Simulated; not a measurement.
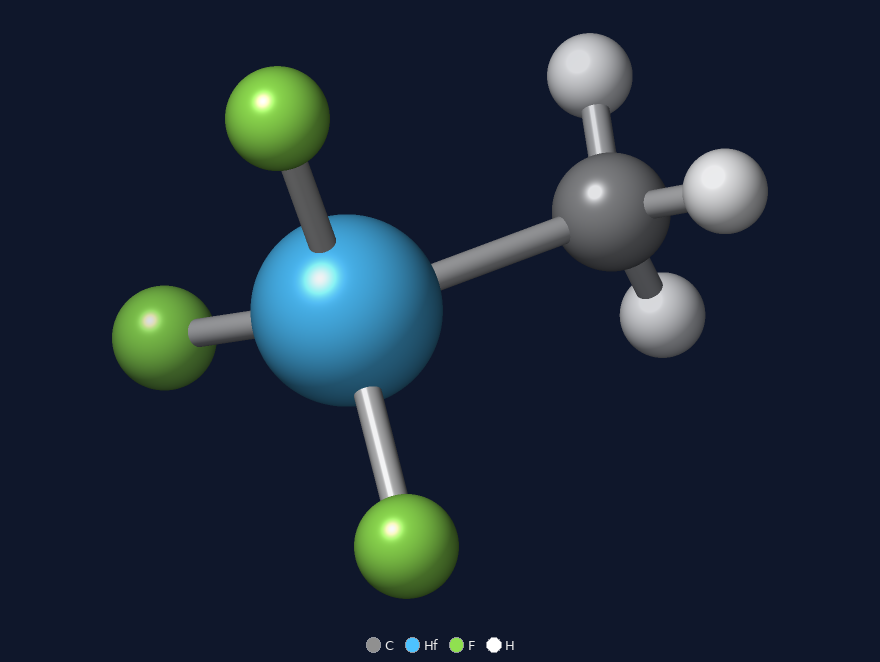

Charge 0, singlet. The geometry was computed by an optimisation with PBE0-D4/def2-TZVP. Method: RKS r2SCAN0-D4/def2-TZVPP, core potentials on Hf.

What does the calculation give?

The species is CH3F3Hf (`[CH3][Hf]([F])([F])[F]`).
- HOMO energy (Kohn–Sham orbital): −8.69 eV
- LUMO energy (Kohn–Sham orbital): −0.44 eV
- HOMO–LUMO gap: 8.26 eV
- dispersion correction: −3.4 kJ/mol

Run time: a run of the r2SCAN0-D4/def2-TZVPP single point behind this (8 atoms in its input) took 3.3 s of wall time on 4 threads of Arm Neoverse V2. The host was shared, so the time is rough. The program was a development build.
